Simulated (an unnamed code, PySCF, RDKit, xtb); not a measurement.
# Which structure has the formula CH3FOZn?, part 2 of 2

Task: start from the formula CH3FOZn, draw up candidate structures, narrow them down in stages, and characterise the one that lies lowest at 298.15 K.

xtb, the unnamed code and PySCF; isolated molecules. The steps go on from the part before.

### 12 Free energies and the winner

Energies in kcal/mol from c492ar; G adds the thermal terms to the CCSD(T)/def2-TZVP energy. The columns left of the relaxed level are at the tight-binding geometries, except for labels with r, relaxed at the screening level.

| label | SMILES | spin | r2SCAN-D4/def2-SVP | r2SCAN-D4/def2-SVP, relaxed | HF/def2-TZVP | MP2/def2-TZVP | CCSD(T)/def2-TZVP | G | share at equilibrium | T1 |
| --- | --- | --- | --- | --- | --- | --- | --- | --- | --- | --- |
| c492ar | C[O][Zn][F] | singlet | 0.0 | 0.0 | 0.0 | 0.0 | 0.0 | 0.0 | 100.0 % | 0.017 |
| c225ar | FC[O][ZnH] | singlet | 10.7 | 10.7 | 17.1 | 20.2 | 18.0 | 16.7 | < 0.1 % | 0.015 |

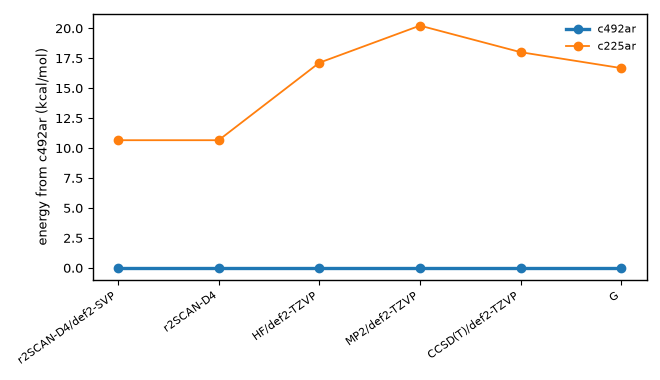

The finalists at each level, measured from c492ar.

Lowest found: c492ar, `C[O][Zn][F]`, a singlet of point group Cs. Bond lengths: C1–O3 1.401 Å, F2–Zn4 1.728 Å, O3–Zn4 1.756 Å, C1–H5 1.110 Å, C1–H6 1.110 Å, C1–H7 1.106 Å. Angles: C1–O3–Zn4 124.9°, F2–Zn4–O3 174.4°, O3–C1–H5 113.5°, O3–C1–H6 113.5°, O3–C1–H7 108.6°, H5–C1–H6 107.3°, H5–C1–H7 106.8°, H6–C1–H7 106.8°.

```xyz
7

C    -0.9277   -1.3413   -0.5607
F    -3.3840    1.9042    1.3005
O    -1.5269   -0.9661    0.6493
Zn   -2.4521    0.5057    0.8972
H    -0.1627   -0.6209   -0.9180
H    -1.6540   -1.4872   -1.3872
H    -0.4120   -2.3082   -0.4143
```

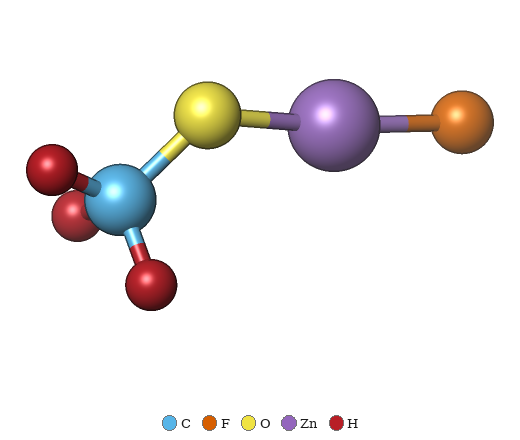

The lowest structure found, seen from a chosen angle (carbon blue, fluorine orange, oxygen yellow, zinc purple, hydrogen red).

### 13 Density, orbitals and dipole (PBE0/def2-TZVPD)

Contents of input.yaml:

```yaml
crystal:
  periodic: [false, false, false]
  atoms:
    - {symbol: C, position_ang: [-0.927698, -1.341273, -0.560693]}
    - {symbol: F, position_ang: [-3.384038, 1.904161, 1.300467]}
    - {symbol: O, position_ang: [-1.526859, -0.966066, 0.649349]}
    - {symbol: Zn, position_ang: [-2.452141, 0.505708, 0.897183]}
    - {symbol: H, position_ang: [-0.162716, -0.620886, -0.917978]}
    - {symbol: H, position_ang: [-1.653982, -1.487153, -1.387158]}
    - {symbol: H, position_ang: [-0.412002, -2.308177, -0.414310]}
basis:
  gaussian:
    orbitals: def2-TZVPD
output: {forces: true, orbitals: {seedname: orbitals}}
hamiltonian:
  xc: pbe0
```

Launch:

```bash
$ dft run input.yaml --threads 2 --pin off --max-ram 4350MiB --events-out events.jsonl --progress --plain --runs-dir runs
```

Output, cut to the lines that bear on the results:

```text
Warning: RAYON_NUM_THREADS=2 ignored (pool sized by the plan → 2); use --threads N
Functional definition: PBE0
  name "PBE0"
[...]
1245 factors; their error is unknown
[...]
mean field -54260.11867779 eV, -1994.0225825793 hartree, gradient 2.7e-5 eV, S^2 0.000000; 0 other end points of the search recorded, 0 dependent functions left out
[...]
reference -54260.11871874 eV, -1994.0225840842 hartree; 28, 28 occupied and 167, 167 virtual orbitals, 1245 factors
[...]
Atom 2 at    -1.526859    -0.966066     0.649349 Å, force     0.064118    -0.054607    -0.100274 eV/Å
Atom 3 at    -2.452141     0.505708     0.897183 Å, force     0.093639    -0.163702     0.001015 eV/Å
Atom 4 at    -0.162716    -0.620886    -0.917978 Å, force    -0.266709    -0.186618     0.174508 eV/Å
Atom 5 at    -1.653982    -1.487153    -1.387158 Å, force     0.179636     0.072506     0.314398 eV/Å
Atom 6 at    -0.412002    -2.308177    -0.414310 Å, force    -0.170053     0.284749     0.014116 eV/Å
Dipole moment:     0.194358    -0.184547    -0.278804 e Å
```

It took 5.7 s on 2 threads of Arm Neoverse V2, shared host.

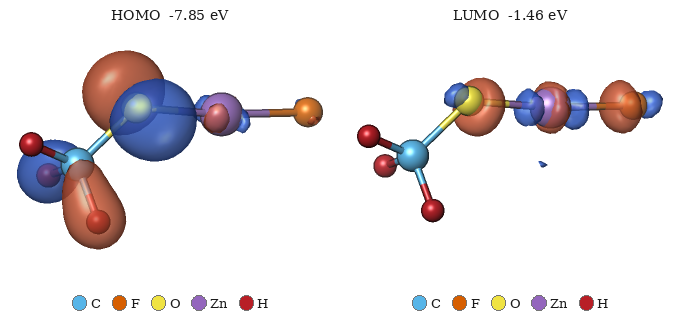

Frontier orbitals of this run, surfaces at ±0.2 Å^-3/2.

### 14 Frequencies after a tight-binding relaxation (GFN2-xTB)

Contents of start.xyz:

```xyz
7
c492ar
C     -0.927698    -1.341273    -0.560693
F     -3.384038     1.904161     1.300467
O     -1.526859    -0.966066     0.649349
Zn    -2.452141     0.505708     0.897183
H     -0.162716    -0.620886    -0.917978
H     -1.653982    -1.487153    -1.387158
H     -0.412002    -2.308177    -0.414310
```

Launch:

```bash
$ xtb start.xyz --gfn 2 --ohess tight
```

Output, cut to the lines that bear on the results:

```text
[...]
         ::                     SUMMARY                     ::
         :::::::::::::::::::::::::::::::::::::::::::::::::::::
         :: total energy             -13.022615359397 Eh    ::
         :: gradient norm              0.000097529508 Eh/a0 ::
         :: HOMO-LUMO gap              2.783696018534 eV    ::
         ::.................................................::
         :: SCC energy               -13.085937243904 Eh    ::
         :: -> isotropic ES            0.099609304033 Eh    ::
         :: -> anisotropic ES          0.002545812760 Eh    ::
         :: -> anisotropic XC         -0.000853158448 Eh    ::
         :: -> dispersion             -0.002483027337 Eh    ::
         :: repulsion energy           0.063321884507 Eh    ::
         :: add. restraining           0.000000000000 Eh    ::
         :: total charge              -0.000000000000 e     ::
         :::::::::::::::::::::::::::::::::::::::::::::::::::::
[...]
          | TOTAL ENERGY              -13.022615359397 Eh   |
          | TOTAL ENTHALPY            -12.974831519314 Eh   |
          | TOTAL FREE ENERGY         -13.012196837728 Eh   |
          | GRADIENT NORM               0.000097518591 Eh/α |
[...]
```

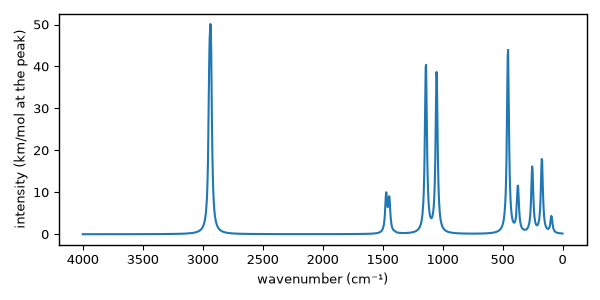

Harmonic infrared spectrum, unscaled, lines broadened by 10 cm⁻¹.

### 15 Electronic excitations (TD-PBE0/def2-SVPD)

An in-house driver calls PySCF's response routines at TD-PBE0/def2-SVPD; it has no typed input.

Output:

```text
coarse grid: 30520 points
cycle   1  E = -1993.3515981352  dE = -1.206e-01  |g| = 1.027e+00  |ddm| = 2.973e+00
cycle   2  E = -1992.7500790962  dE =  6.015e-01  |g| = 2.072e+00  |ddm| = 2.644e+00
cycle   3  E = -1993.5337550134  dE = -7.837e-01  |g| = 1.548e-01  |ddm| = 1.875e+00
cycle   4  E = -1993.5359600639  dE = -2.205e-03  |g| = 1.155e-01  |ddm| = 1.951e-01
cycle   5  E = -1993.5380824958  dE = -2.122e-03  |g| = 1.874e-02  |ddm| = 8.234e-02
cycle   6  E = -1993.5381314269  dE = -4.893e-05  |g| = 6.308e-03  |ddm| = 1.585e-02
cycle   7  E = -1993.5381378939  dE = -6.467e-06  |g| = 8.151e-04  |ddm| = 4.971e-03
final grid: 63176 points
cycle   8  E = -1993.5381952366  dE =  3.423e-09  |g| = 1.061e-03  |ddm| = 2.065e-03
cycle   9  E = -1993.5381950612  dE =  1.754e-07  |g| = 1.540e-03  |ddm| = 1.787e-03
cycle  10  E = -1993.5381954099  dE = -3.487e-07  |g| = 8.624e-05  |ddm| = 1.036e-03
cycle  11  E = -1993.5381954114  dE = -1.471e-09  |g| = 2.159e-05  |ddm| = 8.560e-05
cycle  12  E = -1993.5381954115  dE = -8.640e-11  |g| = 9.073e-06  |ddm| = 2.130e-05
converged SCF energy = -1993.5381954115

Static polarisability (au): isotropic 37.807, principal 31.522 32.326 49.573

Singlet excitations
state   eV       nm        f      main configurations
  1   4.8476    255.8   0.00511   H->L 0.99
  2   5.5917    221.7   0.05009   H-1->L 0.94
  3   6.4596    191.9   0.00619   H->L+1 0.99
  4   6.7582    183.5   0.05572   H->L+2 0.88
  5   7.0644    175.5   0.00379   H-1->L+1 0.90
  6   7.0840    175.0   0.00551   H-1->L+2 0.98
  7   7.3159    169.5   0.01631   H-2->L 0.97
  8   7.3687    168.3   0.02426   H-3->L 0.96

Triplet excitations (Tamm-Dancoff, eV): 4.5156 4.9303 6.3012
```

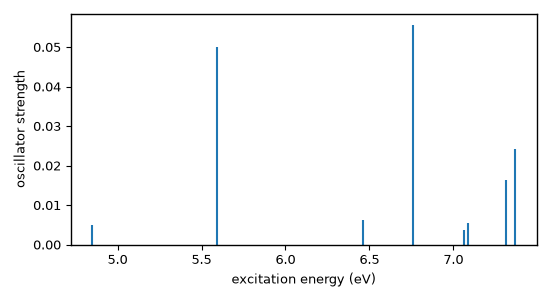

Vertical excitations as sticks.

The roots found:

| excited state | energy (eV) | strength |
| --- | --- | --- |
| 1 | 4.848 | 0.0051 |
| 2 | 5.592 | 0.0501 |
| 3 | 6.460 | 0.0062 |
| 4 | 6.758 | 0.0557 |
| 5 | 7.064 | 0.0038 |
| 6 | 7.084 | 0.0055 |
| 7 | 7.316 | 0.0163 |
| 8 | 7.369 | 0.0243 |

### 16 NMR shieldings (GIAO PBE0/pcSseg-1)

An in-house driver calls PySCF's response routines at GIAO PBE0/pcSseg-1; it has no typed input.

Output:

```text
coarse grid: 30520 points
cycle   1  E = -1993.4728662273  dE = -1.031e-01  |g| = 1.387e+00  |ddm| = 2.542e+00
cycle   2  E = -1992.7783929847  dE =  6.945e-01  |g| = 2.746e+00  |ddm| = 2.263e+00
cycle   3  E = -1993.7082355036  dE = -9.298e-01  |g| = 1.007e-01  |ddm| = 1.595e+00
cycle   4  E = -1993.7072906149  dE =  9.449e-04  |g| = 1.290e-01  |ddm| = 1.375e-01
cycle   5  E = -1993.7100276721  dE = -2.737e-03  |g| = 8.651e-03  |ddm| = 7.312e-02
cycle   6  E = -1993.7100360629  dE = -8.391e-06  |g| = 4.749e-03  |ddm| = 5.870e-03
cycle   7  E = -1993.7100382003  dE = -2.137e-06  |g| = 1.079e-03  |ddm| = 2.141e-03
final grid: 63176 points
cycle   8  E = -1993.7101019398  dE =  9.645e-08  |g| = 1.437e-03  |ddm| = 1.562e-03
cycle   9  E = -1993.7101014610  dE =  4.788e-07  |g| = 2.255e-03  |ddm| = 2.035e-03
cycle  10  E = -1993.7101022555  dE = -7.945e-07  |g| = 1.775e-04  |ddm| = 1.274e-03
cycle  11  E = -1993.7101022583  dE = -2.739e-09  |g| = 4.578e-05  |ddm| = 7.419e-05
cycle  12  E = -1993.7101022585  dE = -2.078e-10  |g| = 6.078e-06  |ddm| = 2.264e-05
converged SCF energy = -1993.7101022585

GIAO shielding tensors (ppm)
atom      isotropic    diamagn.    paramagn.     s11        s22        s33       span
  0 C      125.087     241.724    -116.637     96.100     96.796    182.366     86.266
  1 F      441.635     467.919     -26.284    415.923    419.248    489.734     73.811
  2 O      346.497     387.771     -41.274    284.172    345.672    409.648    125.476
  3 Zn    1720.034    2521.150    -801.116   1305.704   1343.322   2511.077   1205.372
  4 H       27.137      29.439      -2.303     22.558     24.560     34.292     11.734
  5 H       27.134      27.615      -0.480     22.564     24.553     34.286     11.722
  6 H       27.208      27.620      -0.412     23.189     24.207     34.229     11.040
```

Isotropic shieldings, averaged over atoms that the bond graph makes equivalent (absolute, not shifts):

| atoms | shielding (ppm) |
| --- | --- |
| C1 | 125.1 |
| F2 | 441.6 |
| O3 | 346.5 |
| Zn4 | 1720.0 |
| H5, H6, H7 | 27.16 |

### 17 The cation at the same geometry (PBE0/def2-TZVPD)

Contents of input.yaml:

```yaml
crystal:
  periodic: [false, false, false]
  atoms:
    - symbol: C
      position_ang: [-0.927698, -1.341273, -0.560693]
    - symbol: F
      position_ang: [-3.384038, 1.904161, 1.300467]
    - symbol: O
      position_ang: [-1.526859, -0.966066, 0.649349]
    - symbol: Zn
      position_ang: [-2.452141, 0.505708, 0.897183]
    - symbol: H
      position_ang: [-0.162716, -0.620886, -0.917978]
    - symbol: H
      position_ang: [-1.653982, -1.487153, -1.387158]
    - symbol: H
      position_ang: [-0.412002, -2.308177, -0.414310]
basis:
  gaussian: {orbitals: def2-TZVPD}
total_charge: 1
magnetization: {spin_polarized: true, initial_magnetization: 1}
hamiltonian: {xc: {name: PBE0}}
```

Launch:

```bash
$ dft run input.yaml --threads 2 --pin off --max-ram 4350MiB --events-out events.jsonl --progress --plain --runs-dir runs
```

Output, cut to the lines that bear on the results:

```text
Warning: RAYON_NUM_THREADS=2 ignored (pool sized by the plan → 2); use --threads N
Functional definition: PBE0
  name "PBE0"
[...]
1245 factors; their error is unknown
[...]
mean field -54249.94900412 eV, -1993.6488539652 hartree, gradient 1.6e-5 eV, S^2 0.755515; 2 other end points of the search recorded, 0 dependent functions left out
reference -54249.94904892 eV, -1993.6488556117 hartree; 28, 27 occupied and 167, 168 virtual orbitals, 1245 factors
Total energy: -54249.94904892 eV, -1993.6488556117 hartree
```

Wall time 20 s (2 threads of Arm Neoverse V2, shared host); peak memory 0.86 GiB.

Difference from the parent: 10.17 eV.

### 18 The anion at the same geometry (PBE0/def2-TZVPD)

Contents of input.yaml:

```yaml
crystal:
  periodic: [false, false, false]
  atoms:
    - {symbol: C, position_ang: [-0.927698, -1.341273, -0.560693]}
    - {symbol: F, position_ang: [-3.384038, 1.904161, 1.300467]}
    - {symbol: O, position_ang: [-1.526859, -0.966066, 0.649349]}
    - {symbol: Zn, position_ang: [-2.452141, 0.505708, 0.897183]}
    - {symbol: H, position_ang: [-0.162716, -0.620886, -0.917978]}
    - {symbol: H, position_ang: [-1.653982, -1.487153, -1.387158]}
    - {symbol: H, position_ang: [-0.412002, -2.308177, -0.414310]}
basis:
  gaussian:
    orbitals: def2-TZVPD
total_charge: -1
magnetization:
  spin_polarized: true
  initial_magnetization: 1
hamiltonian:
  xc: {name: PBE0}
scf:
  lower_state_search: "off"
```

Launch:

```bash
$ dft run input.yaml --threads 2 --pin off --max-ram 4350MiB --events-out events.jsonl --progress --plain --runs-dir runs
```

Output, cut to the lines that bear on the results:

```text
Warning: RAYON_NUM_THREADS=2 ignored (pool sized by the plan → 2); use --threads N
Functional definition: PBE0
  name "PBE0"
[...]
1245 factors; their error is unknown
[...]
mean field -54259.98718379 eV, -1994.0177502642 hartree, gradient 1.7e-6 eV, S^2 0.750965; 0 other end points of the search recorded, 0 dependent functions left out
reference -54259.98724161 eV, -1994.0177523889 hartree; 29, 28 occupied and 166, 167 virtual orbitals, 1245 factors
Total energy: -54259.98724161 eV, -1994.0177523889 hartree
Checks for a lower state left out: stability, starts, cluster_reference, orbital_swaps, neighbouring_geometries, increment
```

It took 6.6 s on 2 threads of Arm Neoverse V2, shared host; peak memory 0.53 GiB.

Parent less the species with the added electron: -0.13 eV. The extra electron isn't bound at this geometry, so the number measures the basis, not the molecule.

### 19 The triplet at the same geometry (PBE0/def2-TZVPD)

Edit input.yaml of step 18 so:

```diff
@@ -1 +1,3 @@
+basis:
+  gaussian: {orbitals: def2-TZVPD}
 crystal:
@@ -10,12 +12,3 @@
     - {symbol: H, position_ang: [-0.412002, -2.308177, -0.414310]}
-basis:
-  gaussian:
-    orbitals: def2-TZVPD
-total_charge: -1
-magnetization:
-  spin_polarized: true
-  initial_magnetization: 1
-hamiltonian:
-  xc: {name: PBE0}
-scf:
-  lower_state_search: "off"
+magnetization: {spin_polarized: true, initial_magnetization: 2}
+hamiltonian: {xc: {name: PBE0}}
```

Launch:

```bash
$ dft run input.yaml --threads 2 --pin off --max-ram 4350MiB --events-out events.jsonl --progress --plain --runs-dir runs
```

Output, cut to the lines that bear on the results:

```text
Warning: RAYON_NUM_THREADS=2 ignored (pool sized by the plan → 2); use --threads N
Functional definition: PBE0
  name "PBE0"
[...]
1245 factors; their error is unknown
[...]
mean field -54255.41192307 eV, -1993.8496125337 hartree, gradient 2.2e-5 eV, S^2 2.005313; 2 other end points of the search recorded, 0 dependent functions left out
reference -54255.41196590 eV, -1993.8496141077 hartree; 29, 27 occupied and 166, 168 virtual orbitals, 1245 factors
Total energy: -54255.41196590 eV, -1993.8496141077 hartree
```

Run time: 23 s. Hardware: 2 threads of Arm Neoverse V2, shared host; peak memory 0.87 GiB.

It lies 4.71 eV above the singlet.

### 20 Stability of the closed-shell solution (PBE0/def2-SVP)

Contents of job.py:

```python
# C[O][Zn][F]
from pyscf import gto, dft

system = gto.M(
    atom='''
C       -0.927698      -1.341273      -0.560693
F       -3.384038       1.904161       1.300467
O       -1.526859      -0.966066       0.649349
Zn      -2.452141       0.505708       0.897183
H       -0.162716      -0.620886      -0.917978
H       -1.653982      -1.487153      -1.387158
H       -0.412002      -2.308177      -0.414310
''',
    verbose=3,
    charge=0,
    max_memory=3100,
    spin=0,
    basis='def2-svp',
)

mf = dft.RKS(system, xc='pbe0')
mf = mf.density_fit(auxbasis='def2-universal-jkfit')
mf.max_cycle = 100
mf.grids.level = 3
mf.kernel()
if not mf.converged:
    mf = mf.newton().run(mf.mo_coeff, mf.mo_occ)

e_tot = mf.e_tot
print('Final energy', e_tot)
mo_i, mo_e, stable_i, stable_e = mf.stability(internal=True, external=True, return_status=True)
print('stable: internal', stable_i, 'external', stable_e)
```

Launch:

```bash
$ OMP_NUM_THREADS=2 python job.py
```

Output:

```text
converged SCF energy = -1993.49622095867
Final energy -1993.4962209586704
<class 'pyscf.df.df_jk.DFRKS'> wavefunction is stable in the internal stability analysis
<class 'pyscf.df.df_jk.DFRKS'> wavefunction is stable in the real -> complex stability analysis
<class 'pyscf.df.df_jk.DFRKS'> wavefunction is stable in the RHF/RKS -> UHF/UKS stability analysis
stable: internal True external True
```

### 21 Outcome

What follows sums up all 2 parts.

| quantity | value |
| --- | --- |
| lowest structure found | C[O][Zn][F], singlet, Cs |
| next finalist | FC[O][ZnH], singlet, 16.7 kcal/mol higher in G |
| share at equilibrium, among the finalists | 100.0 % |
| funnel | 22 starts, 16 minima at GFN2-xTB, 9 screening runs, 2 rescued, 3 relaxed, 2 ranked |
| harmonic wavenumbers, lowest and highest (r2SCAN-D4/def2-SVP) | 101 and 3060 cm⁻¹ |
| rotational constants, same geometry | 1.528, 0.07937, 0.07655 cm⁻¹ |
| dipole moment (PBE0/def2-TZVPD) | 1.86 D |
| HOMO energy (PBE0/def2-TZVPD) | -7.85 eV |
| LUMO energy (PBE0/def2-TZVPD) | -1.46 eV |
| HOMO–LUMO gap (PBE0/def2-TZVPD) | 6.39 eV |
| lowest excitation (TD-PBE0/def2-SVPD) | 4.85 eV (f = 0.005) |
| strongest of the states computed, same level | 6.76 eV (f = 0.056) |
| lowest triplet excitation, same level, Tamm-Dancoff | 4.52 eV |
| vertical ionisation energy | 10.17 eV |
| vertical electron affinity | -0.13 eV (unbound: the value depends on the basis) |
| vertical triplet less singlet | +4.71 eV |

What this shows: The search ends on `C[O][Zn][F]`. Among the finalists first place is clear (16.7 kcal/mol); structures outside the list aren't covered. r2SCAN-D4/def2-SVP, r2SCAN-D4/def2-SVP, relaxed, HF/def2-TZVP and MP2/def2-TZVP already put its bonding pattern lowest among the structures in one piece. Lowest found is not proven lowest: the search is finite, and each finalist counts with one conformer. Patterns outside the rules of the enumeration were met only by chance. The lowest isomer need not be the one that is made and kept in a bottle, which depends on barriers.
